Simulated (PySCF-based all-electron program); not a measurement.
```xyz
4
charge 0, multiplicity 1
Na    0.0000    0.0000    0.0000
N     0.0000    0.0000    2.1500
C     0.0000    0.0000    3.3300
S     0.0000    0.0000    4.9600
```

Geometry: a fixed input geometry, not necessarily a minimum.

Work out the structure from the coordinates.

The molecule is CNNaS. All atoms lie on one line. Coordination: 1 N linear; 1 C linear.

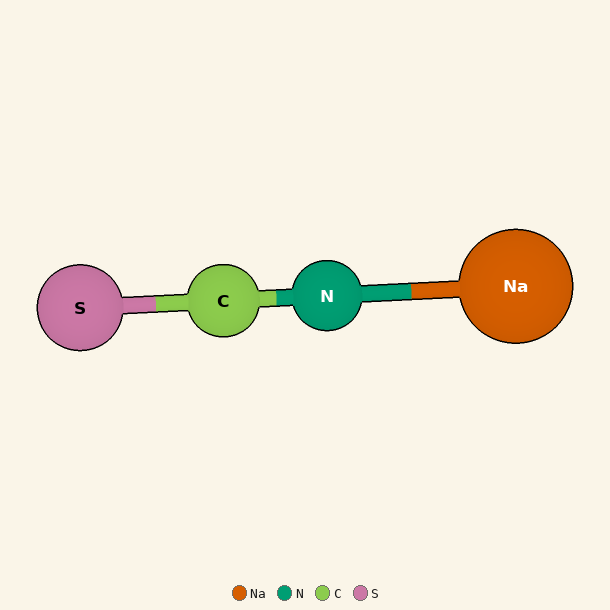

Simulated data, not a measurement (program: PySCF-based all-electron program).
